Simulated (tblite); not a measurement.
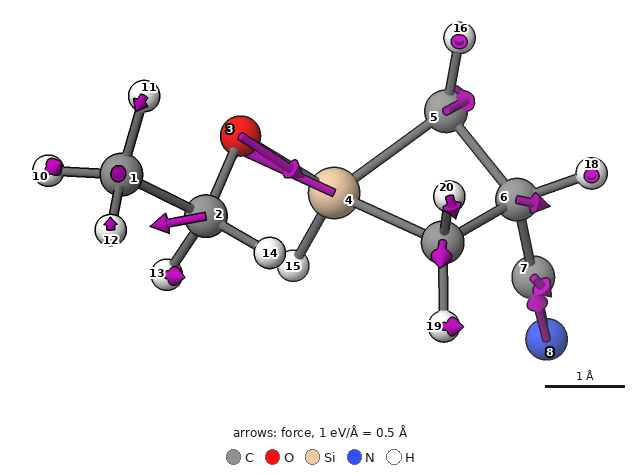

Starting geometry of C₆H₁₁NOSi with the computed forces as purple arrows. Style: ball-and-stick. Shown at a tilt.

These are results of tblite, GFN2-xTB geometry optimisation, gas phase, not measurements. 

What follows when this structure is relaxed?

Answer. It isn't relaxed: the largest force vector, on the Si atom, is 3.24 eV/Å. The final displacements have little in common with the starting forces (cosine between the two patterns 0.10). The atom that moves furthest after the best rigid fit is an H atom (1.14 Å). Largest moves by element: H 1.14 Å, N 1.10 Å, O 0.75 Å, C 0.70 Å, Si 0.58 Å. Some distances before and after: O–Si 1.711 → 1.612 Å, C–Si 1.849 → 1.913 Å, C–C 1.521 → 1.550 Å, C–C 1.461 → 1.433 Å. Bond angles that change, for instance: C–O–Si 104.9° → 130.6°, O–Si–C 110.4° → 119.6°, O–Si–C 117.8° → 110.1°. Among other motions, torsion angles change about O–Si by about 35°, C–O by about 20°. Over 96 geometry steps the energy falls by 0.845 eV. Cost: 1.5 s on 1 thread of Arm Neoverse N1, with other jobs on the host.
